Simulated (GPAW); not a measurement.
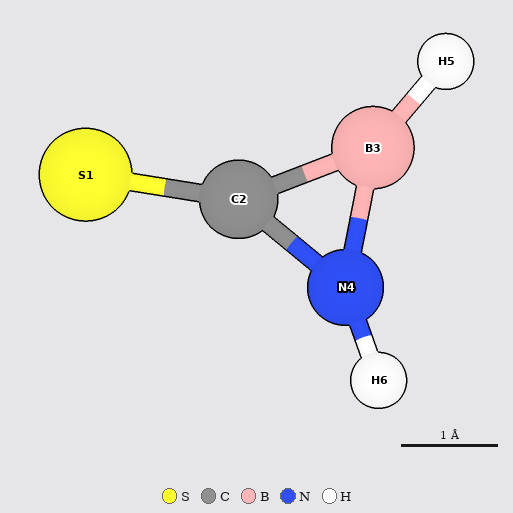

Figure 1. The structure (ball-and-stick view, seen on its broad side; atoms are numbered from 1 in the order of the input). Bond lengths as drawn: B–C 1.51 Å, B–H 1.18 Å, B–N 1.50 Å, C–N 1.47 Å, C–S 1.63 Å and H–N 1.04 Å.

CH2BNS: property calculation

System: CH2BNS, SMILES S=C1BN1.
Method: RPBE/plane waves, scalar-relativistic datasets (GPAW 26.7.0).

The geometry comes from this level: UFF from SMILES.

## What the program printed
```
__  _  _
 | _ |_)|_||  |
 |__||  | ||/\| - 26.7.0

units:  Angstrom and eV
cores:  1
OpenMP: False

Versions:
  Python: 3.12.14
  ASE:    3.29.0
  Numpy:  2.5.5
  Scipy:  1.18.1
  Libxc:  7.0.0

        _gpaw.cpython-312-aarch64-linux-gnu.so

Input parameters:
  mode=PW(ecut=340.0),
  maxiter=120,
  xc=XC(name='RPBE')

Diagonalizing LCAO Hamiltonian
Converting LCAO to pw mode
          .---------------------------------.
         /|                                 |
        / |                                 |
       /  |                                 |
      /   |                                 |
     /    |                                 |
    /     |                                 |
   /      |                                 |
  /       |                                 |
 *        |                                 |
 |        |                                 |
 |        |                                 |
 |        |          H                      |
 |        |        B N C                    |
 |        |      H         S                |
 |        |                                 |
 |        |                                 |
 |        .---------------------------------.
 |       /                                 /
 |      /                                 /
 |     /                                 /
 |    /                                 /
 |   /                                 /
 |  /                                 /
 | /                                 /
 |/                                 /
 *---------------------------------*

Atoms  # Å, Bohr magnetons
|   | symbol |        x |        y |        z |    initial magnetic moments |
|---|--------|----------|----------|----------|-----------------------------|
| 0 |      S | 8.932918 | 6.140789 | 6.955961 | ( 0.0000,  0.0000,  0.0000) |
| 1 |      C | 7.359471 | 6.573626 | 6.970582 | ( 0.0000,  0.0000,  0.0000) |
| 2 |      B | 5.909318 | 6.199570 | 7.133632 | ( 0.0000,  0.0000,  0.0000) |
| 3 |      N | 6.328818 | 7.606127 | 6.835227 | ( 0.0000,  0.0000,  0.0000) |
| 4 |      H | 5.067082 | 5.398280 | 7.341345 | ( 0.0000,  0.0000,  0.0000) |
| 5 |      H | 6.071623 | 8.601720 | 6.658655 | ( 0.0000,  0.0000,  0.0000) |

Unit cell  # Å
| periodic |         x |         y |         z |   lengths |    angles |
|----------|-----------|-----------|-----------|-----------|-----------|
|       no | 14.000000 |  0.000000 |  0.000000 | 14.000000 | 90.000000 |
|       no |  0.000000 | 14.000000 |  0.000000 | 14.000000 | 90.000000 |
|       no |  0.000000 |  0.000000 | 14.000000 | 14.000000 | 90.000000 |

Number of symmetries: 1
Symmetry operations  # r_c * U_cc + t_c -> r_c
|   | kind |            matrix            |
|---|------|------------------------------|
| 0 |  E   |  1, 0, 0,  0, 1, 0,  0, 0, 1 |

BZ-sampling:
  Number of BZ points: 1
  Number of IBZ points: 1

  Monkhorst-Pack size: [1, 1, 1]
  Monkhorst-Pack shift: [0, 0, 0]

K-points  # in reciprocal-cell coordinates
|   |                                coordinates |     weight |
|---|--------------------------------------------|------------|
| 0 | (  0.00000000,   0.00000000,   0.00000000) | 1.00000000 |

Plane wave coefficients: 19564
Cutoff: 340.0 eV

Spin-components: 1 (collinear spins)
Bands:           16
Projectors:      26
Spin-degeneracy: 2
Datatype:        float64

  Storage: CPU
  Wave functions: 5_008_384 bytes (5_008_384 per core)
  Projectors: 11_894_912 bytes (11_894_912 per core)

Parallelization:
  kpt:    1
  domain: 1
  band:   1

Density:
  Valence electrons: 20.0
  Components: 1
  Grid points: [60 60 60]
  Charge: 0.0  # |e|

Potential:
  Grid points: [60 60 60]

species:
  S:
    name:    Sulfur
    Z:       16.0
    valence: 6
    core:    10
    charge:  0.0  # [|e|]
    file:    S.RPBE.gz
    compensation charges:
      type: gauss
      rc: 0.24  # [Å]
      lmax: 2
    cutoffs:
      filter: 1.77  # [Å]
      core: 1.66  # [Å]
    projectors
    | kind |    occ | energy [eV] | rcut [Å] |
    |------|--------|-------------|----------|
    |   3s |  2.000 |     -17.247 |    0.974 |
    |   3p |  4.000 |      -6.991 |    0.979 |
    |    s |        |       9.964 |    0.974 |
    |    p |        |      20.220 |    0.979 |
    |    d |        |       0.000 |    0.900 |

    Using partial waves for S as LCAO basis

  C:
    name:    Carbon
    Z:       6.0
    valence: 4
    core:    2
    charge:  0.0  # [|e|]
    file:    C.RPBE.gz
    compensation charges:
      type: gauss
      rc: 0.20  # [Å]
      lmax: 2
    cutoffs:
      filter: 1.14  # [Å]
      core: 1.14  # [Å]
    projectors
    | kind |    occ | energy [eV] | rcut [Å] |
    |------|--------|-------------|----------|
    |   2s |  2.000 |     -13.815 |    0.635 |
    |   2p |  2.000 |      -5.254 |    0.635 |
    |    s |        |      13.396 |    0.635 |
    |    p |        |      21.957 |    0.635 |
    |    d |        |       0.000 |    0.635 |

    Using partial waves for C as LCAO basis

  B:
    name:    Boron
    Z:       5.0
    valence: 3
    core:    2
    charge:  0.0  # [|e|]
    file:    B.RPBE.gz
    compensation charges:
      type: gauss
      rc: 0.20  # [Å]
      lmax: 2
    cutoffs:
      filter: 1.14  # [Å]
      core: 1.38  # [Å]
    projectors
    | kind |    occ | energy [eV] | rcut [Å] |
    |------|--------|-------------|----------|
    |   2s |  2.000 |      -9.489 |    0.635 |
    |   2p |  1.000 |      -3.587 |    0.635 |
    |    s |        |      17.723 |    0.635 |
    |    p |        |      23.625 |    0.635 |
    |    d |        |       0.000 |    0.635 |

    Using partial waves for B as LCAO basis

  N:
    name:    Nitrogen
    Z:       7.0
    valence: 5
    core:    2
    charge:  0.0  # [|e|]
    file:    N.RPBE.gz
    compensation charges:
      type: gauss
      rc: 0.18  # [Å]
      lmax: 2
    cutoffs:
      filter: 1.11  # [Å]
      core: 0.96  # [Å]
    projectors
    | kind |    occ | energy [eV] | rcut [Å] |
    |------|--------|-------------|----------|
    |   2s |  2.000 |     -18.658 |    0.603 |
    |   2p |  3.000 |      -7.050 |    0.529 |
    |    s |        |       8.553 |    0.603 |
    |    p |        |      20.161 |    0.529 |
    |    d |        |       0.000 |    0.577 |

    Using partial waves for N as LCAO basis

  H:
    name:    Hydrogen
    Z:       1.0
    valence: 1
    core:    0
    charge:  0.0  # [|e|]
    file:    H.RPBE.gz
    compensation charges:
      type: gauss
      rc: 0.15  # [Å]
      lmax: 2
    cutoffs:
      filter: 0.85  # [Å]
      core: 0.53  # [Å]
    projectors
    | kind |    occ | energy [eV] | rcut [Å] |
    |------|--------|-------------|----------|
    |   1s |  1.000 |      -6.572 |    0.476 |
    |    s |        |      20.639 |    0.476 |
    |    p |        |       0.000 |    0.476 |

    Using partial waves for H as LCAO basis

Reference energy: -14070.716525  # eV

eigensolver:
  PPCG
  Converge bands: occupied
  niter=2

density mixing:
  MSR1-Mixer
  Pratt-step length: 0.05
  Maximum mixing coefficient: 0.75
  Old densities: 10
  SVD Regularization: 0.005
  Good broyden scale: 1.0
  Trust region scale: 1.0
  Backstep threshold: 4.0
  History deletion threshold: 6.0
  Fourier metric: weight=20.0, sigma=0.015

occupation numbers:
  # Zero width

poisson solver:
  ecut: 2720.0  # eV

xc functional:
  name: RPBE with 2 nearest neighbor stencil

Initialization done in: 1.070 s

convergence criteria:
- Maximum [total energy] change in last 3 cyles: 0.0005 eV / valence electron
- Maximum integral of absolute [dens]ity change: 0.0001 electrons / valence electron
- Maximum integral of absolute [eigenst]ate change: 4e-08 eV^2 / valence electron
maximum number of iterations: 120

SCF iterations
|iter     |     time |      energy | eigst |  dens |
|---------|----------|-------------|-------|-------|
|iter:   1| 00:00:01 |  -29.708497 | +0.49 |       |
|iter:   2| 00:00:02 |  -29.475646 | -1.13 | -0.76 |
|iter:   3| 00:00:03 |  -28.105708 | -0.85 | -0.79 |
|iter:   4| 00:00:04 |  -28.102666 | -1.21 | -1.24 |
|iter:   5| 00:00:05 |  -27.921800 | -1.53 | -1.41 |
|iter:   6| 00:00:06 |  -27.916980 | -2.95 | -1.78 |
|iter:   7| 00:00:07 |  -27.917041c| -3.90 | -2.39 |
|iter:   8| 00:00:08 |  -27.917100c| -4.87 | -2.68 |
|iter:   9| 00:00:09 |  -27.917112c| -5.73 | -3.25 |
|iter:  10| 00:00:10 |  -27.917112c| -6.91 | -3.84 |
|iter:  11| 00:00:11 |  -27.917112c| -7.93c| -4.51c|

Converged in 11 steps
SCF loop duration: 10.054 s (0.914 s/step)
Energy contributions relative to reference atoms: (reference = -14070.716525)

Energy contributions:
  Kinetic:           8.565771
  Coulomb:          -9.600442
  Zero:              0.099987
  External:          0.000000
  Xc:              -26.982429
  Entropy:           0.000000
  Spinorbit:         0.000000
  ----------------------------
  Free energy:     -27.917112
  Extrapolated:    -27.917112

dipole moment: (-0.699857, 0.320913, -0.018160)  # |e|*Ang

Fermi level: -3.842
Eigenvalues  # (at kpt = [0.000, 0.000, 0.000])
| band index |      eig [eV] | occ [0-2] |
|------------|---------------|-----------|
|          0 |       -24.097 |     2.000 |
|        ... |               |           |
|          2 |       -16.231 |     2.000 |
|          3 |       -11.902 |     2.000 |
|          4 |       -10.898 |     2.000 |
|          5 |        -9.673 |     2.000 |
|          6 |        -9.359 |     2.000 |
|          7 |        -8.186 |     2.000 |
|          8 |        -6.272 |     2.000 |
|          9 |        -4.956 |     2.000 |
|         10 |        -2.728 |     0.000 |
|         11 |        -1.163 |     0.000 |
|         12 |        -1.016 |     0.000 |
|         13 |        -0.154 |     0.000 |
|         14 |         0.243 |     0.000 |
|         15 |         0.369 |     0.000 |

Gap: 2.228 eV
Transition (v -> c):
  (s=0, k=0, n=9, [0.00, 0.00, 0.00]) -> (s=0, k=0, n=10, [0.00, 0.00, 0.00])
No difference between direct/indirect transitions
vacuum-level: 0.195  # V
Energy                  -27.91711 eV

Forces  # eV/Ang
|        x |        y |        z |
|----------|----------|----------|
| -0.02347 |  0.72830 | -0.13992 |  # S    0
| -0.46492 |  0.06486 |  0.02159 |  # C    1
|  0.75504 |  2.26025 | -0.48411 |  # B    2
| -0.14161 | -3.67169 |  0.59134 |  # N    3
| -0.49087 |  0.07919 |  0.01573 |  # H    4
|  0.26043 |  0.59122 | -0.13335 |  # H    5

Force computation time: 0.526  # s
Forces (eV/Ang)
S    -0.0235    0.7283   -0.1399
C    -0.4649    0.0649    0.0216
B     0.7550    2.2603   -0.4841
N    -0.1416   -3.6717    0.5913
H    -0.4909    0.0792    0.0157
H     0.2604    0.5912   -0.1333
IBZ(<points: 1, symmetries: 1>)
Occupied bands: 10
Transforming wave functions from IBZ to BZ: 0.005 seconds
Distributing wave functions and iFFT-ing to real space: 0.036 seconds
DFT energy: -27.9171119782114 eV
minus DFT-XC energy: 26.982428584529355 eV
Semi-local contribution: 261.616 eV (0.418 seconds)
Calculating EXX contributions: 0.949 seconds
Core-core contribution:           -225.068
Valence-core contribution:          -6.393
Valence-valence contribution:      -49.504
IBZ(<points: 1, symmetries: 1>)
Occupied bands: 10
Transforming wave functions from IBZ to BZ: 0.004 seconds
Distributing wave functions and iFFT-ing to real space: 0.036 seconds
Calculating eigenvalues:
  k-points: 1
  Bands: 0-15 (inclusive)
  Seconds: 0.484 (wave-function broadcasting: 0.018 seconds)
HSE06-eigenvalue shifts:
  min: -2.868 eV
  ave: -0.868 eV
  max: 0.934 eV
Hybrid energy: -20.2839 eV
Hybrid levels (eV): [[-26.965 -21.105 -18.267 -13.672 -12.544 -11.125 -10.885  -9.62   -7.366
   -6.155  -1.876  -0.229  -0.315   0.143   0.63    0.776]]
```

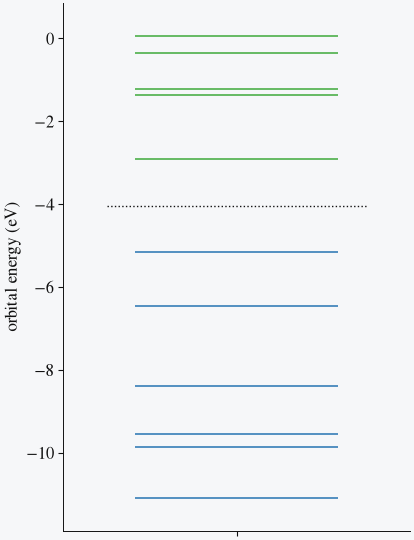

Figure 2. Orbital energies near the frontier; the dotted line parts filled from empty levels, and levels within 0.02 eV of each other stand side by side. Highest filled −5.15 eV, lowest empty −2.92 eV, 2.23 eV apart.

This output came from the following input.

## The input (run.py)
```python
from ase import Atoms
from ase.io import write
from gpaw import GPAW, PW
from gpaw.hybrids.eigenvalues import non_self_consistent_eigenvalues
from gpaw.hybrids.energy import non_self_consistent_energy
from rdkit import Chem
from rdkit.Chem import AllChem

rd = Chem.AddHs(Chem.MolFromSmiles('S=C1BN1'))
AllChem.EmbedMolecule(rd, randomSeed=265)
AllChem.UFFOptimizeMolecule(rd)
mol = Atoms([a.GetSymbol() for a in rd.GetAtoms()], positions=rd.GetConformer().GetPositions())
write('start.xyz', mol)
mol.set_cell([14.0, 14.0, 14.0])
mol.center()

calc = GPAW(mode=PW(340), xc='RPBE', maxiter=120, txt='-')
mol.calc = calc

energy = mol.get_potential_energy()
print(f'Energy                  {energy:.5f} eV')
forces = mol.get_forces()
print('Forces (eV/Ang)')
for symbol, f in zip(mol.symbols, forces):
    print(f'{symbol:2} {f[0]:9.4f} {f[1]:9.4f} {f[2]:9.4f}')

e_hybrid = non_self_consistent_energy(calc, 'PBE0').sum()
eig, vxc, vhyb = non_self_consistent_eigenvalues(calc, 'PBE0')
levels = (eig - vxc + vhyb)[:, 0]
print(f'Hybrid energy: {e_hybrid:.4f} eV')
print('Hybrid levels (eV):', levels.round(3))
```

Launched with:
```bash
python run.py
```

## Results in brief

```json
{"quantity": "outcome", "value": "converged"}
{"quantity": "energy relative to the program's reference atoms", "value": "−27.9171 eV"}
{"quantity": "largest force", "value": "3.722 eV/Å"}
{"quantity": "HOMO", "value": "−5.15 eV"}
{"quantity": "LUMO", "value": "−2.92 eV"}
{"quantity": "dipole moment", "value": "3.70 D"}
{"quantity": "hardware", "value": "1 thread of Arm Neoverse V2, 24 GiB of memory available, shared host"}
{"quantity": "wall time", "value": "15 s"}
{"quantity": "peak memory", "value": "0.6 GiB"}
```
